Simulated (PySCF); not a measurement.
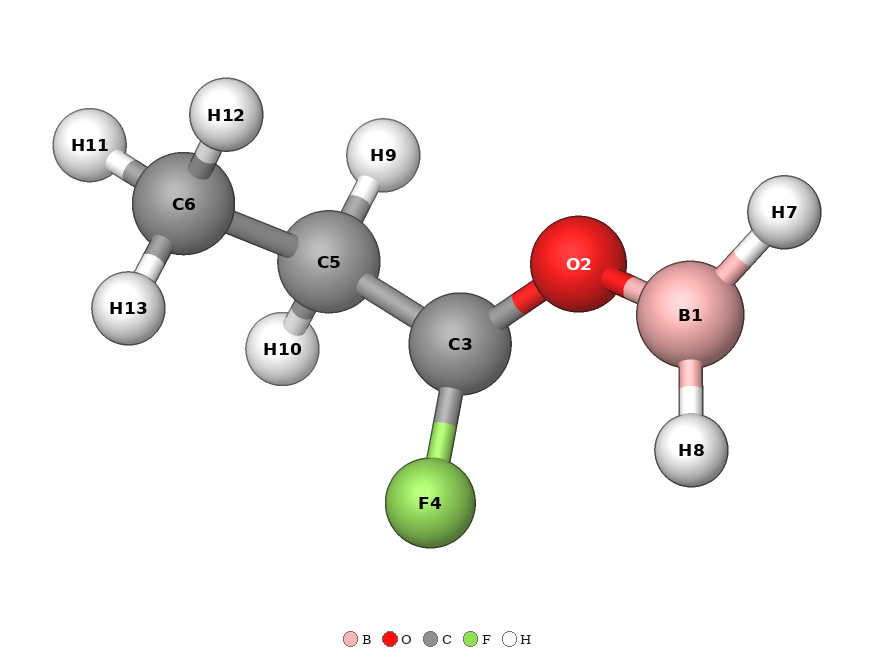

Charge 0, doublet. Computed geometry: GFN2-xTB optimisation. No frequency run is at hand to confirm it as a minimum. Level of theory: UKS B3LYP, pcH-1 on B C F H O, non-relativistic (PySCF 2.14.0).

Give the isotropic hyperfine couplings (Fermi-contact term alone) of B1, O2, C3, F4, C5, C6, H7, H8, H9, H10, H11, H12, H13.

```json
{"atom": "B1", "isotope": "11B", "a_iso (MHz)": "14.3"}
{"atom": "O2", "isotope": "17O", "a_iso (MHz)": "1.4"}
{"atom": "C3", "isotope": "13C", "a_iso (MHz)": "144.6"}
{"atom": "F4", "isotope": "19F", "a_iso (MHz)": "144.1"}
{"atom": "C5", "isotope": "13C", "a_iso (MHz)": "−23.7"}
{"atom": "C6", "isotope": "13C", "a_iso (MHz)": "66.3"}
{"atom": "H7", "isotope": "1H", "a_iso (MHz)": "−16.2"}
{"atom": "H8", "isotope": "1H", "a_iso (MHz)": "−13.6"}
{"atom": "H9", "isotope": "1H", "a_iso (MHz)": "18.1"}
{"atom": "H10", "isotope": "1H", "a_iso (MHz)": "34.9"}
{"atom": "H11", "isotope": "1H", "a_iso (MHz)": "10.3"}
{"atom": "H12", "isotope": "1H", "a_iso (MHz)": "−4.0"}
{"atom": "H13", "isotope": "1H", "a_iso (MHz)": "−3.9"}
```

The geometry is semi-empirical. Around B such bond lengths and angles can be off by a tenth of an ångström or more and by several degrees, and values that hang on the shape move with them.

Run time: the PySCF run behind this (13 atoms in its input) took 32 s (wall time) on one thread of Arm Neoverse V1, with a peak memory of 0.84 GiB. The host was shared with other jobs.
